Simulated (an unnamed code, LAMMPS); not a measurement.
# Glassy 73GeO2-27Al2O3 (mol %) (117 atoms) in motion, part 2 of 3

Aim: follow glassy 73GeO2-27Al2O3 (mol %) (117 atoms) for a short time with forces from DFT, then look at structure and electrons in the last frame.

unnamed code; Kohn-Sham DFT, LDA, PAW (set soft_2), plane waves.

The cell: 24 Ge, 18 Al and 75 O. The quench rate of 10 K/ps is many orders above laboratory rates. The starting topology of bonds comes from the classical model. The Brillouin zone is sampled at Γ only, in a cell whose shortest periodic width is 12 Å.

So far: The starting structure; The classical run that made the cell; Dynamics started at 400 K.

**3. Dynamics started at 400 K (continued)**

The trajectory, sampled:

```
time (fs)  T (K)  potential (meV/atom)  conserved (meV/atom)
      0.0    400                   0.0                  0.00
      7.0    448                  -6.2                 -0.03
     14.0    516                 -15.0                 -0.03
     20.0    535                 -17.6                 -0.03
     27.0    513                 -15.2                 -0.03
     34.0    449                  -7.6                 -0.02
     41.0    411                  -3.4                 -0.01
     48.0    440                  -7.7                 -0.01
     54.0    501                 -16.2                 -0.03
     61.0    510                 -18.3                 -0.04
     68.0    455                 -12.3                 -0.01
     75.0    461                 -14.0                 -0.03
     82.0    459                 -14.8                 -0.04
     88.0    433                 -12.4                 -0.03
     95.0    420                 -11.7                 -0.03
    102.0    442                 -15.2                 -0.04
```

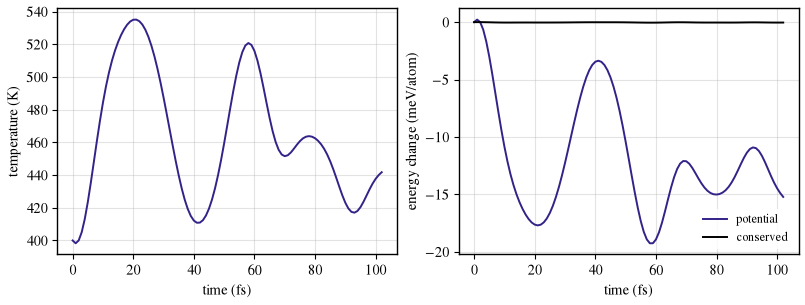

Temperature and energies against time.

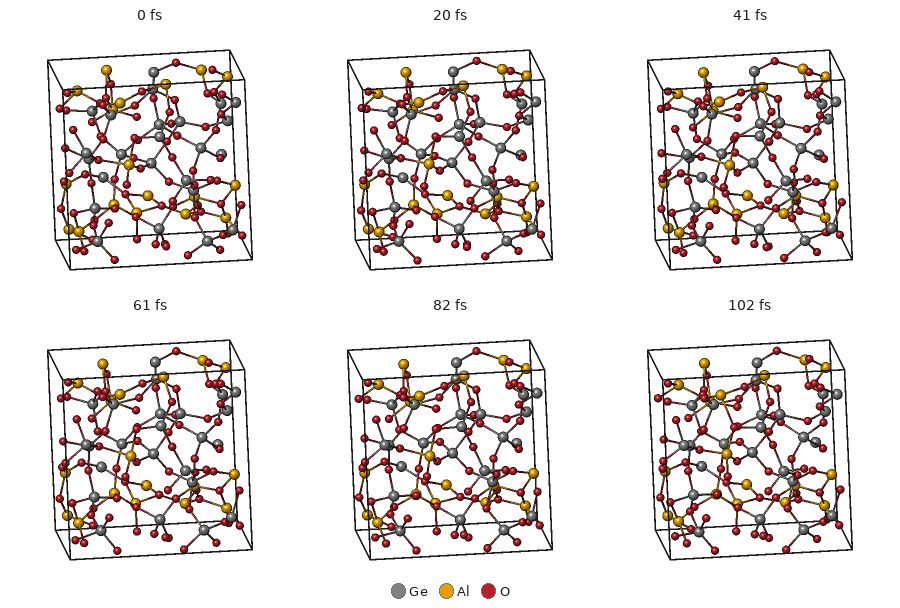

6 frames of the run. Bonds to atoms that aren't drawn are left out.

Mean square displacement from the first frame to the last: Ge 0.055 Å², Al 0.057 Å², O 0.096 Å².

Table of mean square displacement by time lag:

```
time lag (fs)  Al (Å²)  Ge (Å²)   O (Å²)
          1.0   4.0e-5   1.8e-5   7.1e-5
          7.0  0.00189   8.5e-4  0.00336
         11.0  0.00445  0.00205  0.00785
         17.0  0.00951  0.00466   0.0166
         23.0   0.0150  0.00799   0.0260
         28.0   0.0192   0.0111   0.0334
         34.0   0.0234   0.0151   0.0415
         40.0   0.0269   0.0190   0.0487
         44.0   0.0290   0.0217   0.0530
         51.0   0.0326   0.0262   0.0591
```

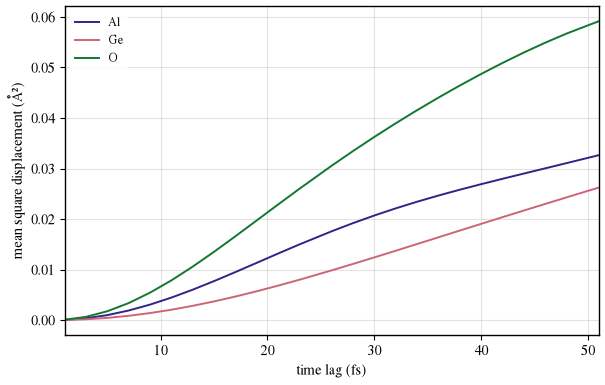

Mean square displacement, plotted against time lag.

Over the second half of 102 fs the temperature averages 461 K, falling from about 504 to 427 K (means over the first and last quarter of that half). The conserved energy stays within 0.047 meV/atom, peak to peak. From first frame to last O has the largest mean square displacement, 0.096 Å² at the end; the farthest move is 0.63 Å. The mean temperature of 461 K lies well off the 400 K of the input, so the thermostat hasn't yet brought the run to equilibrium. The count of bonds goes from 169 in the first frame to 171 in the last, by one set of cutoffs: 0 pairs passed out of them and 2 came within. The run spans 0.10 ps, too short for its means to be equilibrium values.

**4. Local order late in the run**

The g(r) is a mean over the second half; what follows it is taken at the last frame.

Density 3.51 g/cm³, 13.87 Å³ an atom.

Mean of 14 frames. Pair distribution functions g(r), in bins of 0.2 Å:

```
r (Å)  total   O-O  O-Ge  O-Al  Ge-Ge  Ge-Al  Al-Al
 1.60   0.92  0.00  2.49  1.34   0.00   0.00   0.00
 1.80   3.83  0.00  8.28  8.41   0.00   0.00   0.00
 2.00   0.32  0.00  0.47  1.01   0.00   0.00   0.00
 2.20   0.03  0.00  0.04  0.10   0.00   0.00   0.00
 2.40   0.15  0.33  0.00  0.10   0.00   0.00   0.00
 2.60   0.57  1.24  0.04  0.10   0.00   0.00   1.35
 2.80   1.46  3.31  0.07  0.15   0.00   0.13   1.94
 3.00   1.33  2.54  0.19  0.32   0.20   1.68   2.81
 3.20   1.14  1.12  0.61  0.50   4.41   2.33   3.46
 3.40   1.00  0.69  0.75  0.96   2.45   2.34   3.30
 3.60   0.82  0.50  1.08  1.44   0.09   0.50   0.29
 3.80   0.88  0.48  1.25  1.54   0.47   0.33   0.35
 4.00   0.80  0.46  1.21  1.15   0.58   0.36   0.93
 4.20   1.14  0.69  1.77  1.42   1.25   0.67   0.73
 4.40   1.26  0.81  1.79  1.69   0.99   1.11   0.76
 4.60   1.15  1.10  1.29  1.22   0.87   0.99   0.77
 4.80   0.90  1.08  0.76  0.71   0.95   1.02   0.69
 5.00   0.93  1.14  0.65  0.64   1.25   1.31   1.30
 5.20   1.02  1.49  0.60  0.65   1.13   0.84   1.08
 5.40   1.06  1.41  0.76  0.69   1.48   1.13   0.67
 5.60   1.00  1.17  0.83  0.81   1.04   1.07   1.33
 5.80   0.96  0.95  0.85  0.97   1.11   1.24   1.20
```

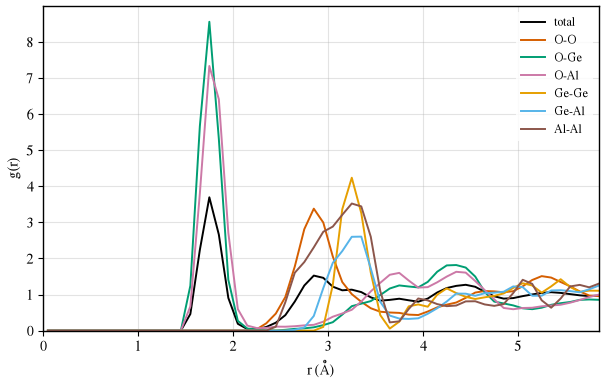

Pair distribution functions, lightly smoothed.

Bonds by pair of elements; cutoffs follow the first minimum of g(r), held within bounds set by covalent radii, and pairs that aren't listed don't count as bonded:

```
pair A-B  cutoff (Å)  bonds  mean length (Å)  spread (Å)  shortest (Å)  B about A  A about B
    O-Ge        2.27     97             1.77       0.083          1.62       1.29       4.04
    O-Al        2.27     74             1.80       0.094          1.66      0.987       4.11
```

How many atoms have how many bonded neighbours:

```
element  mean   2   3   4  5
     Al  4.11   0   0  16  2
     Ge  4.04   0   0  23  1
      O  2.28  54  21   0  0
```

Bond angles, per cent of each kind in bins of 5°:

```
angle (°)  O-Ge-O  O-Al-O  Al-O-Ge  Al-O-Al  Ge-O-Ge
    70–75     0.7     0.0      0.0      0.0      0.0
    75–80     0.7     0.9      0.0      0.0      0.0
    80–85     0.0     8.6      0.0      0.0      0.0
    85–90     1.4     2.6      0.0      0.0      0.0
    90–95     4.7     5.2      0.0      8.3      0.0
   95–100     9.5    12.9      2.1     13.9      0.0
  100–105    20.9    15.5      2.1      0.0      0.0
  105–110    15.5     6.9      8.5     11.1      0.0
  110–115    18.9    17.2     10.6     11.1      5.9
  115–120    14.2    11.2     10.6      8.3      2.9
  120–125     9.5     7.8     12.8      8.3     17.6
  125–130     2.0     5.2     10.6      2.8      5.9
  130–135     0.7     1.7      6.4      8.3     20.6
  135–140     0.7     2.6      6.4     11.1     14.7
  140–145     0.0     0.0     10.6      5.6      2.9
  145–150     0.0     0.0      8.5      0.0      0.0
  150–155     0.0     0.0      2.1      2.8     20.6
  155–160     0.7     0.0      4.3      0.0      2.9
  160–165     0.0     0.0      2.1      5.6      2.9
  165–170     0.0     0.0      0.0      0.0      2.9
  170–175     0.0     1.7      2.1      2.8      0.0
```

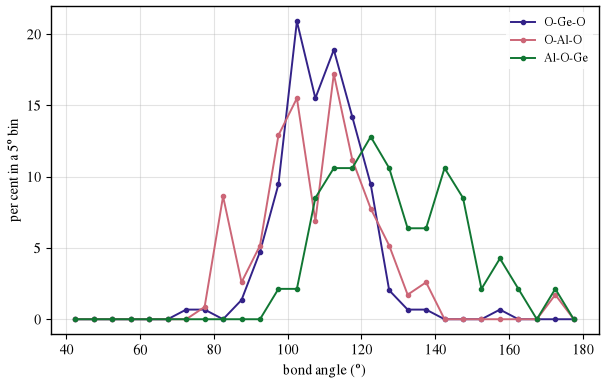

Distributions of the most common bond angles.

Bond angles (no mean is given where the spread exceeds 20°):

```
  angle  count  mean (°)  spread (°)
 O-Ge-O    148       109        10.7
 O-Al-O    116       108        16.2
Al-O-Ge     47       129          17
Al-O-Al     36         -           -
Ge-O-Ge     34       136        13.7
```

Oxygen atoms by the number of network formers (Si, P, Ge, B, Al, As, Ga) bound to them:

```
network formers bound to O  O atoms  per cent
                         0        0         0
                         1        0         0
                         2       54        72
                         3       21        28
```

Network units: each former by its oxygen neighbours and how many of them bridge to another former:

```
former  O neighbours  bridging O  atoms
    Ge             4           4     23
    Ge             5           5      1
    Al             4           4     16
    Al             5           5      2
```

Bond length by coordination (bonds to H left out):

```
element  coordination  atoms  mean bond length (Å)
     Al             4     16                  1.78
     Al             5      2                  1.89
     Ge             4     23                  1.76
     Ge             5      1                  1.90
      O             2     54                  1.74
      O             3     21                  1.85
```

Rings of the network by King's shortest-path rule, up to 12 atoms, one path for each pair of neighbours; H, halogens, alkali and alkaline-earth atoms are left out, and the last column divides by all other atoms, bonded or not:

```
ring size (atoms)  rings  per network atom
                4      5             0.043
                6     11             0.094
                8     28             0.239
               10     38             0.325
               12     29             0.248
```

First main peaks of g(r), for some of the pairs, lie near 2.8 Å (O-O), 1.7 Å (O-Ge), 1.8 Å (O-Al), 3.2 Å (Ge-Ge), 3.3 Å (Ge-Al) and 3.2 Å (Al-Al). With the cutoffs above, 89 % of Al atoms have 4, 96 % of Ge atoms have 4 and 72 % of O atoms have 2 bonded neighbours. The O-Ge-O angle averages 109° with a spread of 11°. 72 % of the oxygens bridge two formers (Ge and Al) and 0 % are non-bridging; 28 % join three. The commonest Ge unit has 4 oxygens, 4 of them shared with other formers (23 of 24 atoms). Rings of 10 atoms are the most common (34 % of those counted); sizes run from 4 to 12, where the search stops.

Cost of the run (unnamed code, dynamics of 102 steps, LDA, Al6Ge8O25, 117 atoms, k-mesh 1×1×1, cutoff 420 eV): 25 min of wall time on 4 threads of Arm Neoverse V1, shared host.

[end of part 2 of 3]

[Logs are printed without paths, hosts, clocks, repeated set-up lines and the standing remarks that a program may print on its own settings, such as how far it seeks lower states.]

[Hosts, paths, dates, database ids (printed as entryN), source tags and the programs' standing remarks are cut or masked in the printed files.]
